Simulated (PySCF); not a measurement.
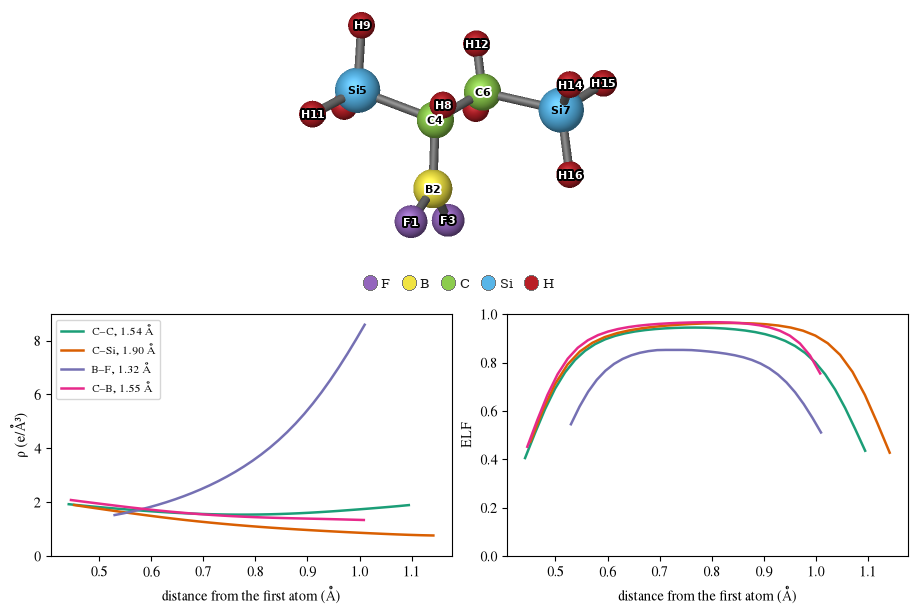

The picture shows: C2H9BF2Si2 (SMILES FB(F)[C@H]([SiH3])C[SiH3]). Electron density and ELF along straight lines between neighbouring atoms. The curves leave out the atomic cores. The structure is drawn too.

Geometry: GFN2-xTB.

Method: PySCF 2.14.0, PBE0/pcSseg-1, SCF density, gas phase, non-relativistic.

```tsv
atom	x (Å)	y (Å)	z (Å)
F	-1.2629	-1.9368	-1.6757
B	-0.6549	-0.8058	-1.3463
F	-0.3070	-0.0771	-2.3960
C	-0.4735	-0.3386	0.1216
Si	-2.1272	0.4794	0.6804
C	0.6883	0.6448	0.3297
Si	2.3796	-0.1797	0.0455
H	-0.3376	-1.2065	0.7734
H	-1.9276	0.8427	2.0861
H	-2.3745	1.6815	-0.1174
H	-3.2349	-0.4652	0.5448
H	0.6452	1.0607	1.3395
H	0.5694	1.4849	-0.3565
H	2.5355	-1.2579	1.0281
H	3.4298	0.8222	0.2352
H	2.4445	-0.7397	-1.3040
```

> Compare the contacts.

C–C (1.54 Å): the density is about 1.5 e/Å³ at the midpoint; the ELF peaks at about 0.95 between the atoms: a shared electron pair.
C–Si (1.90 Å): ρ at the midpoint is about 0.91 e/Å³; the ELF peaks at about 0.95 between the atoms (a covalent bond).
B–F (1.32 Å): ρ is about 2.2 e/Å³ halfway; the ELF peaks at about 0.85 between the atoms (a shared but strongly polarised pair).
C–B (1.55 Å): the density is about 1.5 e/Å³ at the midpoint; the ELF peaks at about 0.95 between the atoms (a shared electron pair).

The PBE0/pcSseg-1 NMR shielding run behind this (16 atoms in its input) took 30 s of wall time on one thread of Arm Neoverse V2, with a peak memory of 0.81 GiB. The host was shared with other jobs, which can slow a run.
